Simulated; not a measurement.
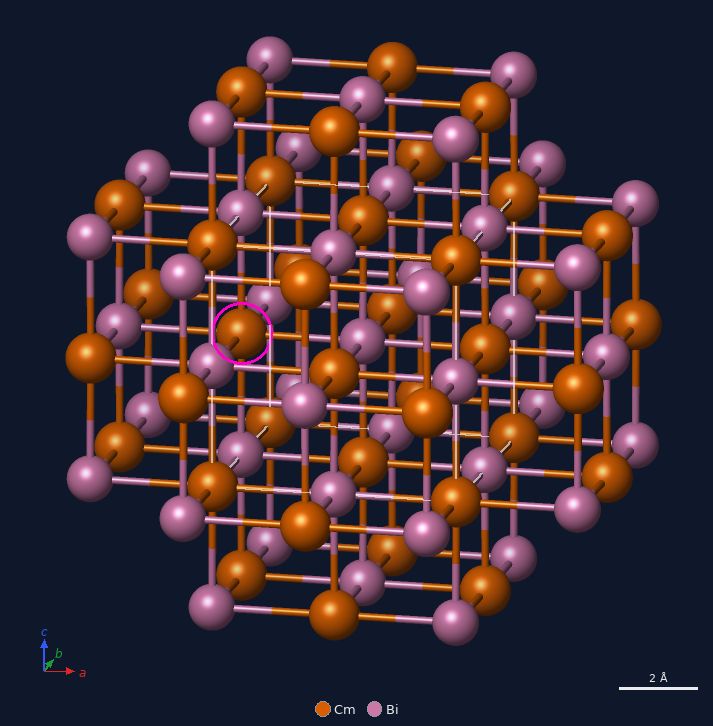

An orthographic ball-and-stick view of the structure, slightly off an axis. Lines trace the edges of the drawn cell (a repeat of the simulation cell). Atoms just outside the outline that bond to atoms inside are added.

Unit-cell dimensions: a = 6.446 Å, b = 6.446 Å, c = 6.446 Å, α = 90.00°, β = 90.00°, γ = 90.00°.

Connected in the drawing: Bi–Cm up to 4.04 Å (cut-off distances).

The composition is CmBi.

What does the coordination shell of Bi look like?

Answer. Six Cm in an octahedral arrangement at about 3.2 Å.

One atom is circled. What is it, and what surrounds it?

Answer. It is a curium atom, bonded to six Bi in an octahedral arrangement at about 3.2 Å.

What kind of network do the bonds form?

Answer. The bonds build a three-dimensional framework.

If the small displacements are ignored, what structure is it?

Answer. Strictly the space group is I4mm (No. 107, within 0.01 Å). It is a distorted form of a face-centred cubic structure, space group Fm-3m (No. 225) within 0.25 Å: rock salt (NaCl type).

The structure comes from a structure type known for this compound. The cell was then strained or its atoms displaced on purpose. The program was used for an electronic-structure calculation on it.

A run of the r2SCAN single point behind this (2 atoms in its input) took 92 s of wall time on 2 threads (processor not recorded). The program was a development build.
